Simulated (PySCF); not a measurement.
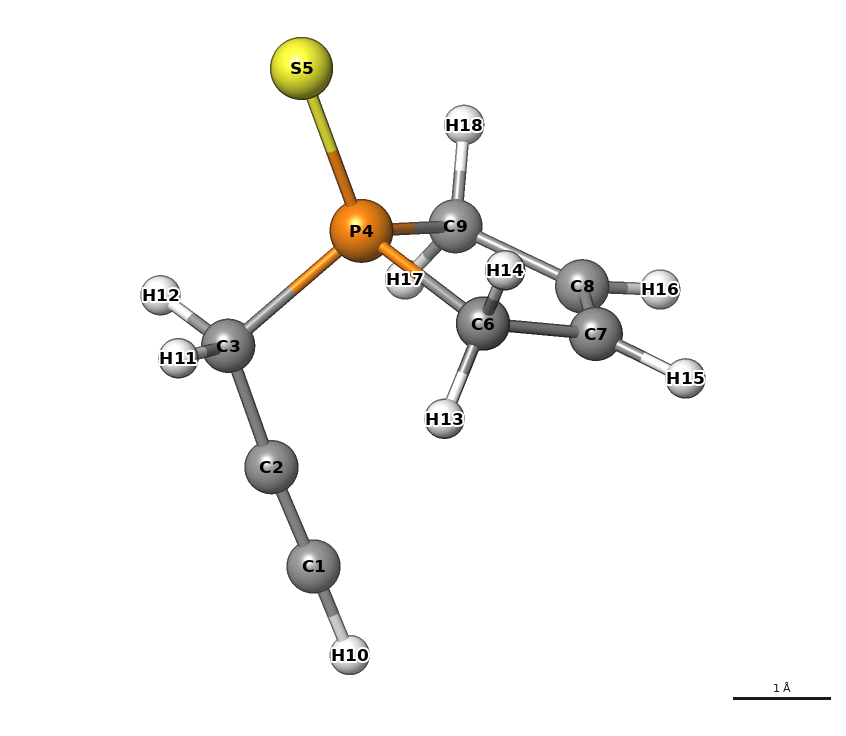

The atoms are numbered. The computed structure is the end point of a PBE0-D3(BJ)/def2-SVP optimisation. No frequency run is at hand to confirm it as a minimum.

Question: Describe the coordination of atom 6.

Answer: C6 has 4 neighbours (P4 at 1.85, C7 at 1.50, H13 at 1.10, H14 at 1.10 Å); the arrangement is tetrahedral.

Question: Describe the coordination of atom 7.

Answer: C7 has 3 neighbours (C6 at 1.50, C8 at 1.34, H15 at 1.09 Å); the arrangement is trigonal planar.

Question: What is the geometry at C2?

Answer: C2 has 2 neighbours (C1 at 1.21, C3 at 1.45 Å); the arrangement is linear.

Question: How are the neighbours of atom 3 arranged?

Answer: C3 has 4 neighbours (C2 at 1.45, P4 at 1.85, H11 at 1.10, H12 at 1.10 Å); the arrangement is tetrahedral.

Question: Which bond is the longest?

Answer: P4–S5, 1.943 Å.

Question: What is the dihedral angle S5–P4–C6–C7?

Answer: 120° in size, that is anticlinal.

Cost: the PBE0-D3(BJ)/def2-SVP geometry optimisation behind this (18 atoms in its input) took 1.7 min of wall time on one thread of Arm Neoverse V1, with a peak memory of 0.87 GiB. The host was shared with other jobs.
